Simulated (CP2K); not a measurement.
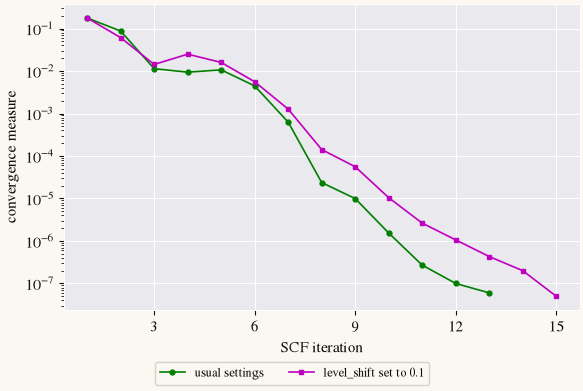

Two SCF runs that differ in one setting.
The run: SiH2MeI (SMILES [H][Si]([H])(C)I), by CP2K, RKS GFN1-xTB.

### How did each SCF end?

“usual settings” converged in 13 iterations. “level_shift set to 0.1” converged in 15 iterations. A level shift pushes the empty orbitals up, which shortens each step: safer, but slower. Both end at the same energy within 1 meV.

Two timed runs behind this (inputs of 8 atoms) needed 0.28 s of wall time each, on one thread of Arm Neoverse V2. Launch command of the longer: `OMP_NUM_THREADS=1 cp2k.psmp gas.inp > gas.out`. The hosts were shared, so the times are rough.
